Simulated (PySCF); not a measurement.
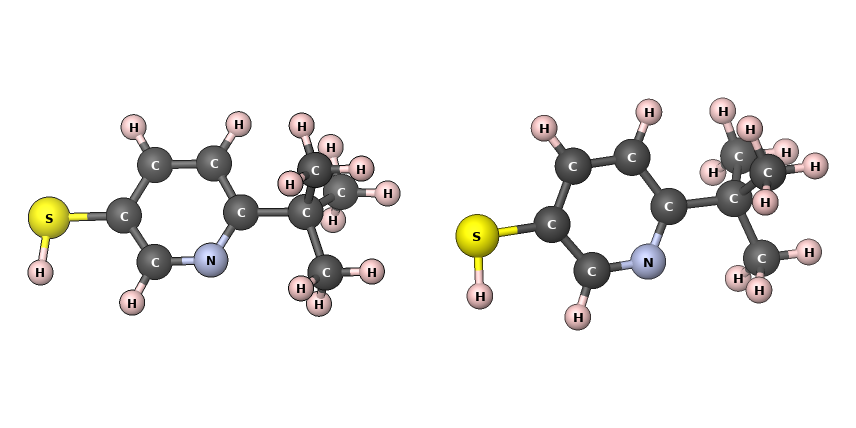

The same structure drawn twice, from different directions.

The geometry was computed by an optimisation with PBE0-D3(BJ)/def2-SVP. No frequency run is at hand to confirm it as a minimum.

**Which formula does it have?**

C₉H₁₃NS, 24 atoms: 9 carbon, 13 hydrogen, 1 nitrogen and 1 sulfur.

**Name functional groups in it.**

Among them: thiol.

**Describe its rings.**

Independent rings (smallest set): 1 of 6 members, 1 of them aromatic.

**Give a SMILES string for it.**

CC(C)(C)c1ccc(S)cn1

**Count the bonded pairs by element.**

12 C–H, 8 C–C, 2 C–N, 1 C–S, 1 S–H.

The parts below concern this one geometry. Atoms keep their numbers from picture to picture.

Shape

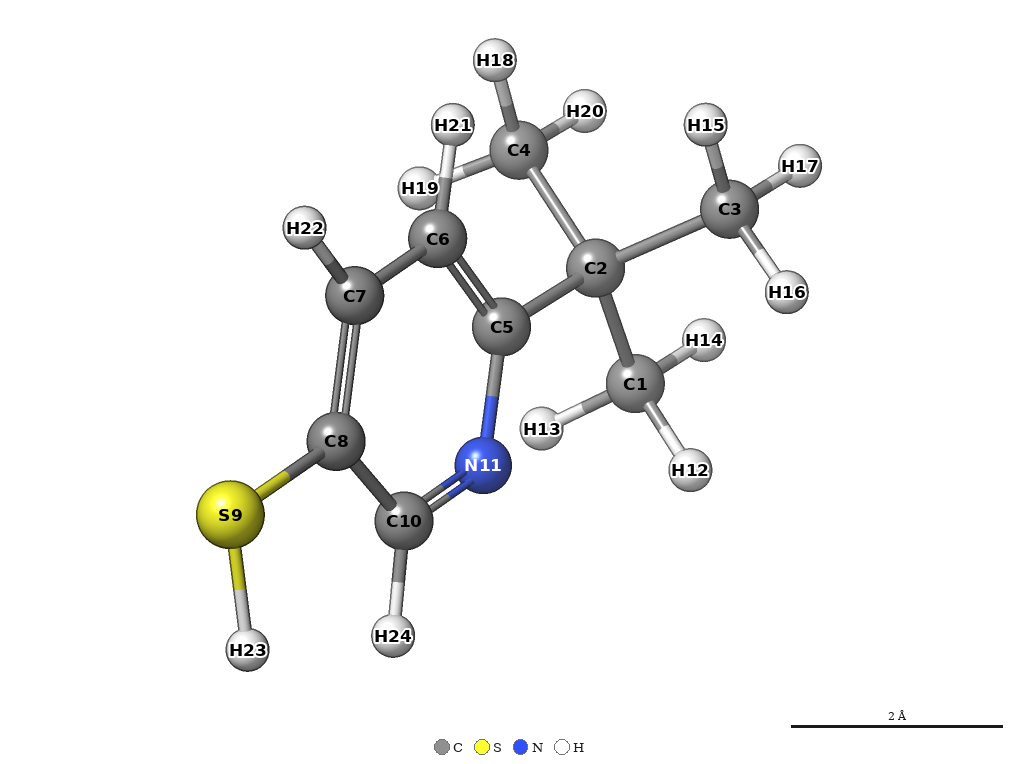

No frequency run is at hand to confirm it as a minimum.

**What is the geometry at C6?**

C6 has 3 neighbours (C5 at 1.40, C7 at 1.39, H21 at 1.09 Å); the arrangement is trigonal planar.

**How are the neighbours of atom 2 arranged?**

C2 has 4 neighbours (C1 at 1.53, C3 at 1.54, C4 at 1.53, C5 at 1.53 Å); the arrangement is tetrahedral.

**How are the neighbours of atom 1 arranged?**

C1 has 4 neighbours (C2 at 1.53, H12 at 1.10, H13 at 1.10, H14 at 1.10 Å); the arrangement is tetrahedral.

**What is the geometry at C10?**

C10 has 3 neighbours (C8 at 1.40, N11 at 1.33, H24 at 1.10 Å); the arrangement is trigonal planar.

**Which bond is the longest?**

C8–S9, 1.762 Å.

**What is the dihedral angle C4–C2–C5–C6?**

52° in size, that is gauche.

Charges

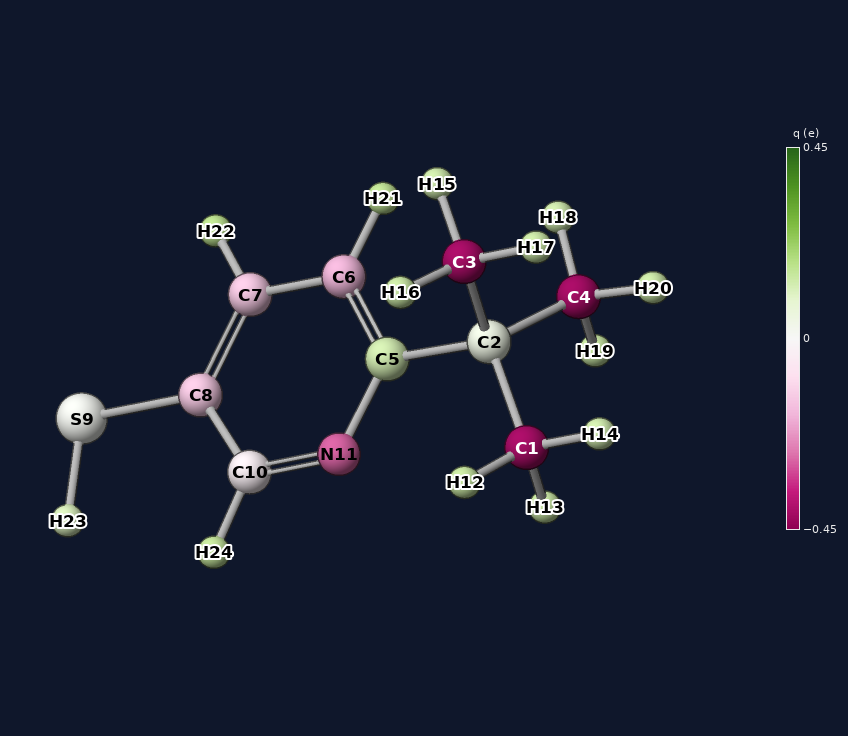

Atoms are coloured by their IAO charges. No frequency run is at hand to confirm it as a minimum. Method: PBE0/pcSseg-1 in cyclohexane (IEF-PCM) (PySCF 2.14.0).

Give the IAO charges atom by atom.

| atom | value (e) |
| --- | --- |
| C1 | −0.40 |
| C2 | 0.04 |
| C3 | −0.40 |
| C4 | −0.40 |
| C5 | 0.13 |
| C6 | −0.17 |
| C7 | −0.13 |
| C8 | −0.14 |
| S9 | 0.01 |
| C10 | −0.03 |
| N11 | −0.29 |
| H12 | 0.14 |
| H13 | 0.14 |
| H14 | 0.13 |
| H15 | 0.13 |
| H16 | 0.14 |
| H17 | 0.13 |
| H18 | 0.13 |
| H19 | 0.14 |
| H20 | 0.14 |
| H21 | 0.16 |
| H22 | 0.16 |
| H23 | 0.11 |
| H24 | 0.15 |

Ring current

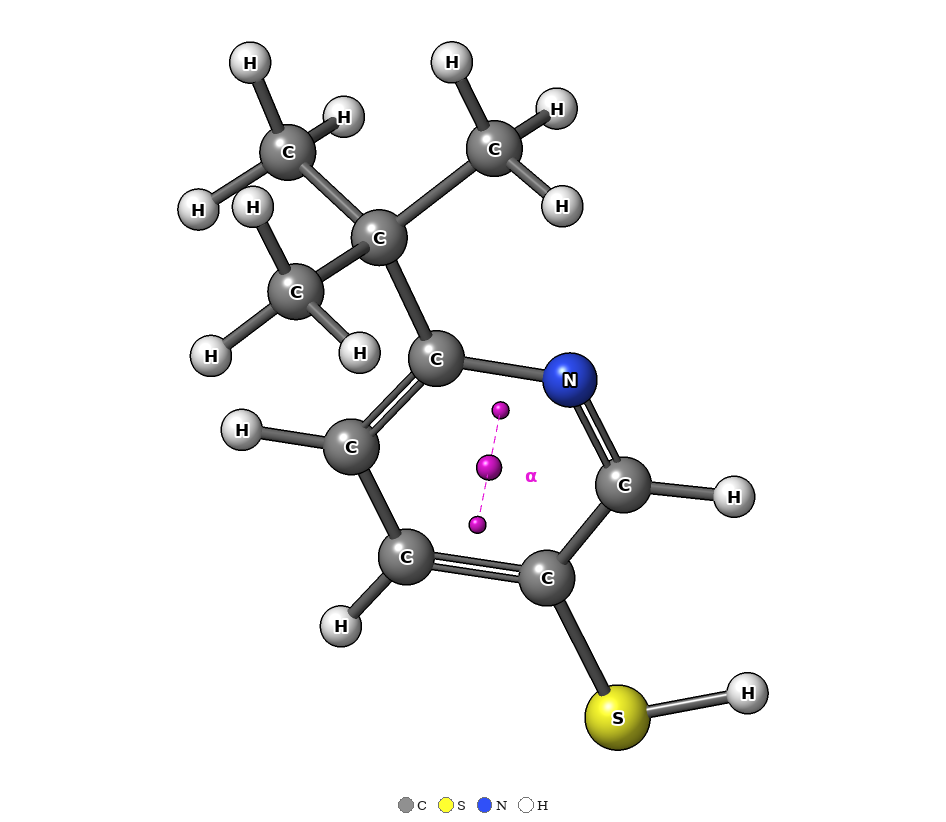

The small points mark where nucleus-independent chemical shifts (NICS) were computed: at the centre of each lettered ring and 1 Å above and below it. No frequency run is at hand to confirm it as a minimum. Method: GIAO PBE0/pcSseg-1 NMR shielding, non-relativistic, IEF-PCM cyclohexane (PySCF 2.14.0).

Give NICS(0), NICS(1) and the out-of-plane component NICS(1)zz for each ring (means of the two sides).

```json
{"ring": "α", "members": "C5N", "NICS(0)": "−7.0", "NICS(1)": "−10.5", "NICS(1)zz": "−24.7"}
```

Values in ppm.

**What do the values say about the ring currents?**

Ring α: diatropic, as in an aromatic ring. NICS is one index among several.

NMR shielding

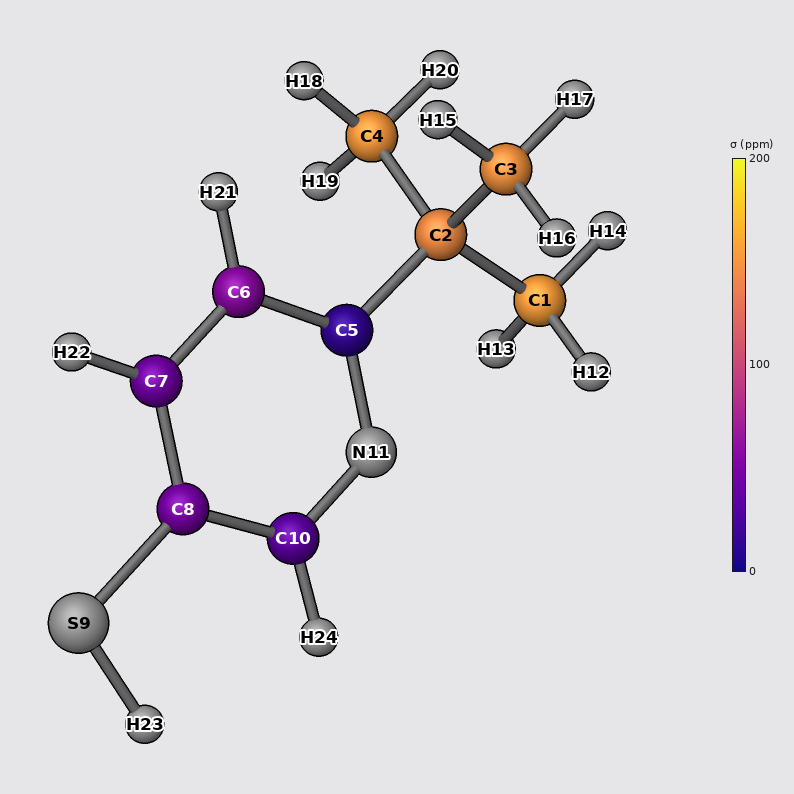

Atoms are coloured by their isotropic NMR shieldings (C only, the others grey). No frequency run is at hand to confirm it as a minimum. Method: GIAO PBE0/pcSseg-1 NMR shielding, non-relativistic, IEF-PCM dimethylsulfoxide (PySCF 2.14.0).

**Which C atom is the most shielded (lowest chemical shift)?**

C1 (155.6 ppm).

**Which C atom is the least shielded (highest chemical shift)?**

C5 (13.8 ppm).

**How wide is the range of C shifts?**

141.8 ppm.

Give the isotropic NMR shieldings of the C atoms atom by atom.

| atom | σ (ppm) |
| --- | --- |
| C1 | 155.6 |
| C2 | 146.3 |
| C3 | 150.7 |
| C4 | 153.4 |
| C5 | 13.8 |
| C6 | 57.2 |
| C7 | 44.7 |
| C8 | 48.3 |
| C10 | 34.7 |

Wall times with 24 atoms in the input: PBE0/pcSseg-1 NMR shielding (2 runs), 2.8 to 3.1 min each; PBE0-D3(BJ)/def2-SVP geometry optimisation, 8.6 min. They ran on one thread (processor not recorded). Each time covers all that its run computed.
